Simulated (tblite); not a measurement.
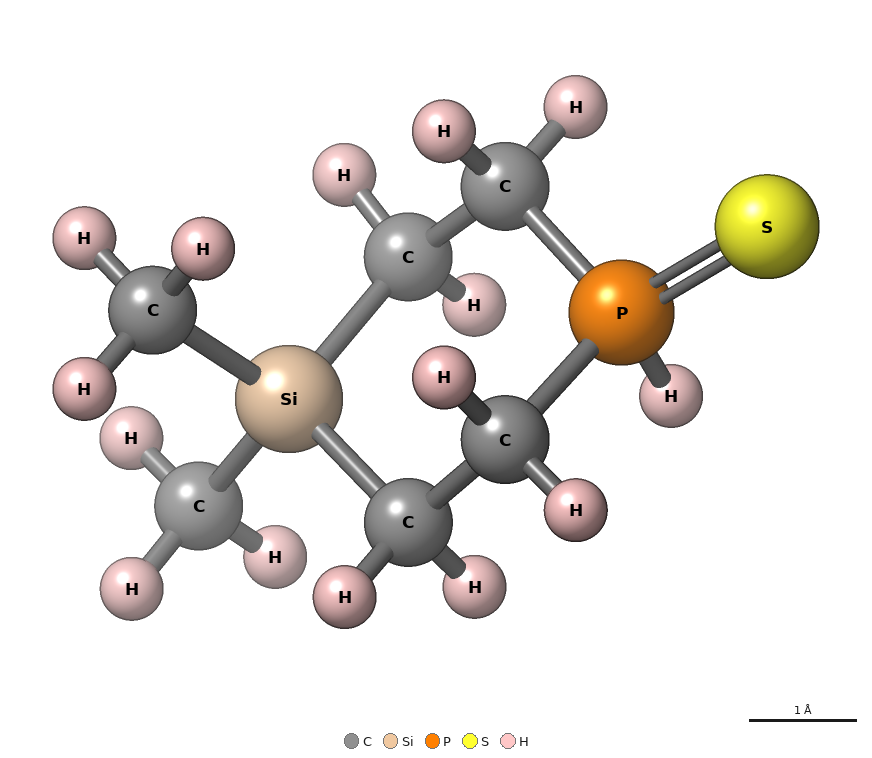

Atoms fade into the background with distance from the viewer. The geometry was computed by an optimisation with GFN2-xTB. A GFN2-xTB frequency run at this geometry shows a minimum. Masses are those of the most abundant isotopes; constants are for the rigid equilibrium geometry.

Classify the rotor and give the rotational constants (cm⁻¹).

Answer. An asymmetric top (Cs): A = 0.0697, B = 0.0181, C = 0.0172 cm⁻¹. Ray's parameter κ is −0.97, close to the prolate limit.
